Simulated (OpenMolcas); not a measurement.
**Run report: Ni²⁺ complex, multiconfigurational calculation**

System: Ni²⁺ with 6 ligands (Cl; tetragonal octahedron, 2.39 Å), neutralised by 6 outer point charges of +0.67 e, whose field is part of the energies.
Method: state-averaged SS-CASPT2, IPEA shift 0, imaginary shift 0.1 hartree, closed shells 3s 3p of the metal and the valence shells of the ligands correlated, active space 8 electrons in the shell 3d, basis ANO-RCC-VDZP on the metal and ANO-RCC-VDZP on the ligands, DKH2 scalar Hamiltonian, spin-orbit coupling by RASSI with atomic mean-field integrals (OpenMolcas).

## Key numbers

- outcome: converged
- energy of the lowest spin-free term: −4287.42777 hartree
- energy of the lowest spin-orbit level: −4287.42845 hartree
- CASPT2 correlation energy: −1.4804 hartree
- largest spread among components of a term: 0.0 cm⁻¹
- lowest reference weight: 0.654
- hardware: 1 thread of Arm Neoverse V1, 24 GiB of memory available, shared host
- wall time: 69 s
- peak memory: 0.18 GiB

## Notes

Caveats: with a single d shell and no ligand orbitals active, the ligand field and the g values of a late 3d ion can be well off; distances are set from ionic radii, not optimised.

## Input file
```
&GATEWAY
Coord
7

Ni 0.0 0.0 0.0
Cl 2.390000 0.000000 0.000000
Cl 0.000000 2.390000 0.000000
Cl -2.390000 0.000000 0.000000
Cl 0.000000 -2.390000 0.000000
Cl 0.000000 0.000000 2.413900
Cl 0.000000 0.000000 -2.413900
Basis=Ni.ANO-RCC-VDZP,Cl.ANO-RCC-VDZP
Group=XYZ
NoMove
AngMom=0.0 0.0 0.0
AMFI
RICD
XField
3 Angstrom 0
5.590000 0.000000 0.000000 0.666667
0.000000 5.590000 0.000000 0.666667
0.000000 0.000000 5.613900 0.666667
&SEWARD
&RASSCF
FileOrb=start.orb
Symmetry=1
Spin=3
nActEl=8 0 0
Inactive=30 33
Ras2=5 0
CIRoot=10 10 1
SDav=10
CIMx=300
Iter=150 100
PrWF=0.3
OrbListing=Nothing
MaxOrb=0
LevShft=1.0
>>> COPY $Project.JobIph JOB001
&RASSCF
FileOrb=start.orb
Symmetry=1
Spin=1
nActEl=8 0 0
Inactive=30 33
Ras2=5 0
CIRoot=15 15 1
SDav=15
CIMx=300
Iter=150 100
PrWF=0.3
OrbListing=Nothing
MaxOrb=0
LevShft=1.0
>>> COPY $Project.JobIph JOB002
&RASSI
NrOfJobIphs=2 10 15
1 2 3 4 5 6 7 8 9 10
1 2 3 4 5 6 7 8 9 10 11 12 13 14 15
IphNames
JOB001
JOB002
EJob
SpinOrbit
DIPRint=1.0
SOCoupling=1000.0
Subsets=2
Property=9
'ANGMOM' 1 'ANGMOM' 2 'ANGMOM' 3 'MLTPL  1' 1 'MLTPL  1' 2 'MLTPL  1' 3
'AMFI' 1 'AMFI' 2 'AMFI' 3
SOProperty=3
'ANGMOM' 1 'ANGMOM' 2 'ANGMOM' 3
>>> COPY JOB001 $Project.JobIph
&CASPT2
Multistate=10 1 2 3 4 5 6 7 8 9 10
NoMult
Frozen=17 18
IPEA=0.0
Imaginary=0.1
MaxIter=60
WThr=0.0 0.3 0.05
PrWF=0.5
NoMix
>>> COPY JOB002 $Project.JobIph
&CASPT2
Multistate=15 1 2 3 4 5 6 7 8 9 10 11 12 13 14 15
NoMult
Frozen=17 18
IPEA=0.0
Imaginary=0.1
MaxIter=60
WThr=0.0 0.3 0.05
PrWF=0.5
NoMix
```

The file start.orb holds starting orbitals from an earlier step. A driver script formed the levels outside the program, from RASSI's spin-orbit matrix and the CASPT2 energies (for multi-state variants, the effective Hamiltonian), averaged over the components of each term or state. The log and the time are those of the CASPT2 step.

Run as:
```bash
OMP_NUM_THREADS=1 MOLCAS_MEM=2457 MOLCAS_PROJECT=a pymolcas a.inp > a.log  # once for each step of the input, in one work folder
```

## Output (extracts)
```
--- CASPT2 ---
Orbital specifications:
      -----------------------

      Symmetry species                           1   2
                                                ag  au
      Frozen orbitals                           17  18
      Inactive orbitals                         13  15
      Active orbitals                            5   0
      Secondary orbitals                        34  40
      Deleted orbitals                           0   0
      Number of basis functions                 69  73
Type of calculation                        SS-CASPT2
      Fock operator                              state-specific
      IPEA shift                                 0.00
      Real shift                                 0.00
      Imaginary shift                            0.10
      The input orbitals will be transformed to quasi-canonical
Reference energy:       -4285.9473732952
      E2 (Non-variational):      -1.4783111209
      Shift correction:          -0.0020811373
      E2 (Variational):          -1.4803922581
      Total energy:           -4287.4277655533
      Residual norm:              0.0000004233
      Reference weight:           0.66809
      Contributions to the CASPT2 correlation energy
      Active & Virtual Only:         -0.2355078883
      One Inactive Excited:          -0.2420792975
      Two Inactive Excited:          -1.0007239351
Reference energy:       -4285.9276057286
      E2 (Non-variational):      -1.4691800109
      Shift correction:          -0.0020404326
      E2 (Variational):          -1.4712204435
      Total energy:           -4287.3988261721
      Residual norm:              0.0000003528
      Reference weight:           0.67031
      Contributions to the CASPT2 correlation energy
      Active & Virtual Only:         -0.2333494686
      One Inactive Excited:          -0.2392862812
      Two Inactive Excited:          -0.9965442611
::    CASPT2 Root  1     Total energy:  -4287.42776555
::    CASPT2 Root  2     Total energy:  -4287.39882617
::    CASPT2 Root  3     Total energy:  -4287.39882617
::    CASPT2 Root  4     Total energy:  -4287.39767886
::    CASPT2 Root  5     Total energy:  -4287.38494427
::    CASPT2 Root  6     Total energy:  -4287.38444323
::    CASPT2 Root  7     Total energy:  -4287.38444323
::    CASPT2 Root  8     Total energy:  -4287.32749131
::    CASPT2 Root  9     Total energy:  -4287.32633905
::    CASPT2 Root 10     Total energy:  -4287.32633905
--- CASPT2 ---
Orbital specifications:
      -----------------------

      Symmetry species                           1   2
                                                ag  au
      Frozen orbitals                           17  18
      Inactive orbitals                         13  15
      Active orbitals                            5   0
      Secondary orbitals                        34  40
      Deleted orbitals                           0   0
      Number of basis functions                 69  73
Type of calculation                        SS-CASPT2
      Fock operator                              state-specific
      IPEA shift                                 0.00
      Real shift                                 0.00
      Imaginary shift                            0.10
      The input orbitals will be transformed to quasi-canonical
Reference energy:       -4285.8677026821
      E2 (Non-variational):      -1.5026986432
      Shift correction:          -0.0024716479
      E2 (Variational):          -1.5051702911
      Total energy:           -4287.3728729732
      Residual norm:              0.0000003608
      Reference weight:           0.66031
      Contributions to the CASPT2 correlation energy
      Active & Virtual Only:         -0.2399804127
      One Inactive Excited:          -0.2530338879
      Two Inactive Excited:          -1.0096843426
Reference energy:       -4285.8676358789
      E2 (Non-variational):      -1.5026383785
      Shift correction:          -0.0024673588
      E2 (Variational):          -1.5051057372
      Total energy:           -4287.3727416162
      Residual norm:              0.0000002790
      Reference weight:           0.66036
      Contributions to the CASPT2 correlation energy
      Active & Virtual Only:         -0.2399441783
      One Inactive Excited:          -0.2530324738
      Two Inactive Excited:          -1.0096617265
::    CASPT2 Root  1     Total energy:  -4287.37287297
::    CASPT2 Root  2     Total energy:  -4287.37274162
::    CASPT2 Root  3     Total energy:  -4287.34451008
::    CASPT2 Root  4     Total energy:  -4287.34451008
::    CASPT2 Root  5     Total energy:  -4287.34356003
::    CASPT2 Root  6     Total energy:  -4287.33194788
::    CASPT2 Root  7     Total energy:  -4287.30620800
::    CASPT2 Root  8     Total energy:  -4287.30447520
::    CASPT2 Root  9     Total energy:  -4287.30447520
::    CASPT2 Root 10     Total energy:  -4287.28749725
::    CASPT2 Root 11     Total energy:  -4287.28663400
::    CASPT2 Root 12     Total energy:  -4287.28583131
::    CASPT2 Root 13     Total energy:  -4287.28583131
::    CASPT2 Root 14     Total energy:  -4287.28550002
::    CASPT2 Root 15     Total energy:  -4287.17495014
```

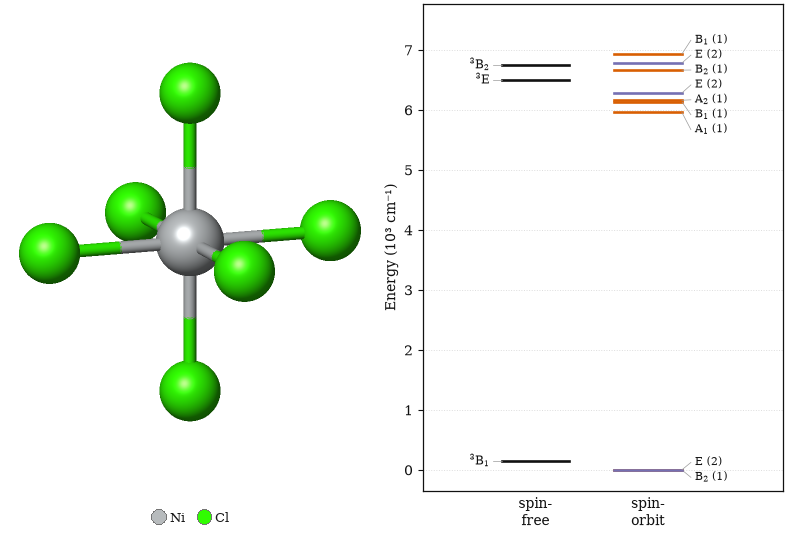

Figure 1. Ni²⁺ (3d⁸) with 6 ligands, Cl⁻, at 2.39 Å (arrangement: tetragonal octahedron, D4h), axial distortion 1.01, neutralised by outer point charges of +0.67 e, and its levels. Labels give the representation in O, Td, D4 or D3 as the site allows (double group for half-integer spin) where it could be assigned and, in brackets, the degeneracy; spin-free states, where drawn, share the zero of the spin-orbit levels. The ground level is B₂, non-degenerate, 100 % from states of spin multiplicity 3. The next level lies at 2.0 cm⁻¹ (E). The lowest spin-free state is ³B₁, from the free-ion F term; of the same spin there follow at 6,350 cm⁻¹ (³E) and 6,600 cm⁻¹ (³B₂) above it.
